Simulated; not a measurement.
## Ligand exchange: C3H7ClSn + C2H6OSi2 → C3H8OSn + C2H5ClSi2

Species: C3H7ClSn `C[CH](C)[Sn][Cl]`, singlet; C2H6OSi2 `O[SiH2]C#C[SiH3]`, singlet; C3H8OSn `C[CH](C)[Sn][OH]`, singlet; C2H5ClSi2 `[SiH3]C#C[SiH2]Cl`, singlet. The partners trade Cl for OH: Sn–Cl and Si–OH bonds give way to Sn–OH and Si–Cl.

Shapes, held fixed at every level: PBE0-D4/def2-TZVP. Flexible molecules stand in one conformer, not always the lowest. Programs: an electronic-structure code. Electronic energies: no zero-point or thermal term.

```json
{"level": "SPW92/def2-TZVPP", "kind": "LDA", "ΔE (kJ/mol)": "+69.7", "less CCSD(T)/def2-TZVPP": "-3.3", "core time (sum over the molecules)": "29 s"}
{"level": "r2SCAN-D4/def2-TZVPP", "kind": "meta-GGA", "ΔE (kJ/mol)": "+72.3", "less CCSD(T)/def2-TZVPP": "-0.7", "core time (sum over the molecules)": "96 s"}
{"level": "r2SCAN0-D4/def2-TZVPP", "kind": "global hybrid", "ΔE (kJ/mol)": "+79.4", "less CCSD(T)/def2-TZVPP": "+6.4", "core time (sum over the molecules)": "1.8 min"}
{"level": "B2PLYP/def2-TZVPP", "kind": "double hybrid", "ΔE (kJ/mol)": "+74.3", "less CCSD(T)/def2-TZVPP": "+1.3", "core time (sum over the molecules)": "2.2 min"}
{"level": "MP2/def2-TZVPP", "kind": "perturbation theory", "ΔE (kJ/mol)": "+73.2", "less CCSD(T)/def2-TZVPP": "+0.2", "core time (sum over the molecules)": "–"}
{"level": "CCSD(T)/def2-SVP", "kind": "coupled cluster or CI", "ΔE (kJ/mol)": "+71.5", "less CCSD(T)/def2-TZVPP": "-1.5", "core time (sum over the molecules)": "2.9 min"}
{"level": "CCSD(T)/def2-TZVPP", "kind": "coupled cluster or CI", "ΔE (kJ/mol)": "+73.0", "less CCSD(T)/def2-TZVPP": "0.0", "core time (sum over the molecules)": "82 min"}
```

The highest level, CCSD(T)/def2-TZVPP, gives ΔE = +73.0 kJ/mol; the levels span +69.7 to +79.4. The column of differences is taken from that level and isn't an error. No measured value is set beside it here. For atoms past krypton def2 sets carry core potentials with scalar relativity. Outer-core shells of Sn are correlated in most correlated rows, in sets that cover them unevenly. Core time is wall time times threads, on shared x86 and Arm servers, and rough.

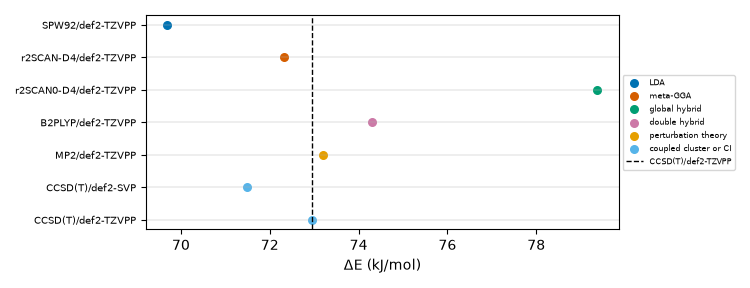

The values of the table, level by level.

Time and hardware: 26 timed runs behind this (inputs of 10 to 13 atoms) needed 1 s to 5.2 min of wall time each (median 6 s), on 2 to 8 threads of Arm Neoverse V1 (where recorded), plus one NVIDIA H100 GPU for one of the runs. Of these: r2SCAN-D4/def2-TZVPP single point (4 runs), 4.3 to 8.1 s each on 2 to 8 threads; CCSD(T)/def2-TZVPP single point (4 runs), 9.5 s to 5.2 min each on 2 to 8 threads, plus one NVIDIA H100 GPU for one of the runs. Launch command of the longest: `dft run in.yaml --threads 8 --pin off --events-out ev --progress --plain --max-ram 18278MiB`. Each time covers all that its run computed. Some hosts and some GPUs were shared, so the times are rough. The program was a development build.
